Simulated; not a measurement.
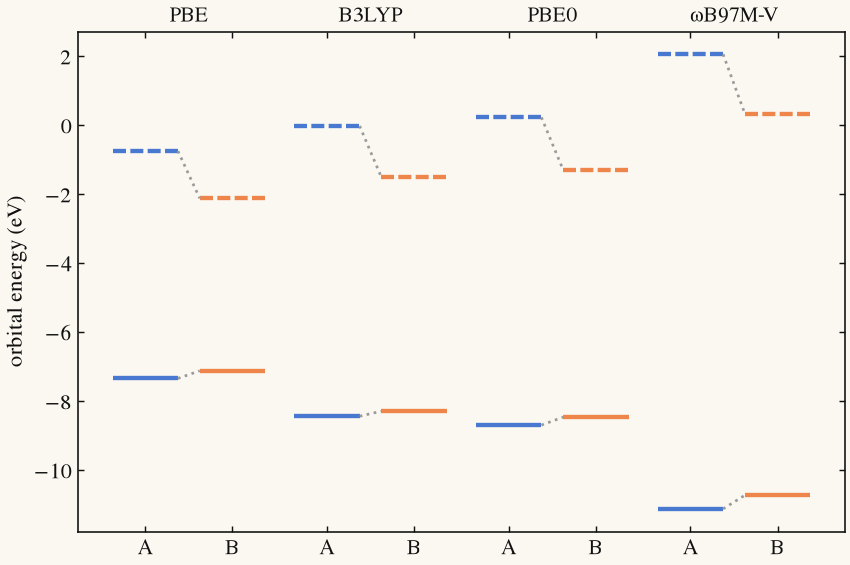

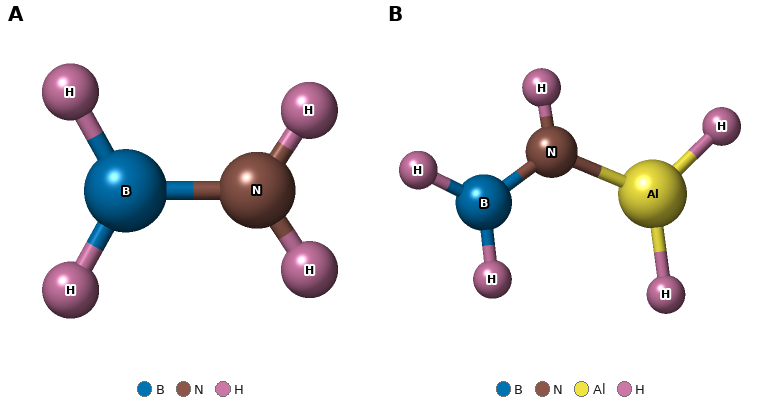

One change: A, BNH₄ (SMILES BN), becomes B, AlBNH₅ (SMILES B[NH][AlH2]). H on N is replaced by AlH₂. HOMO (solid) and LUMO (dashed) computed in def2-TZVPP at PBE0-D4/def2-TZVP geometries, both minima by their frequencies, gas phase. Empty levels above zero depend strongly on the basis.

### What does the change do to HOMO and LUMO?

PBE: the HOMO rises by 0.22 eV, the LUMO falls by 1.37 eV, and the separation goes from 6.59 to 5.00 eV. B3LYP: the HOMO rises by 0.15 eV, the LUMO falls by 1.49 eV, and the separation goes from 8.41 to 6.77 eV. PBE0: the HOMO rises by 0.23 eV, the LUMO falls by 1.53 eV, and the separation goes from 8.92 to 7.16 eV. ωB97M-V: the HOMO rises by 0.40 eV, the LUMO falls by 1.73 eV, and the separation goes from 13.18 to 11.05 eV.

### Do the functionals agree on the effect?

They agree on the direction for both levels; the HOMO shift lies between 0.15 and 0.40 eV and the LUMO shift between −1.73 and −1.37 eV, while the separations themselves differ by up to 6.6 eV between functionals.
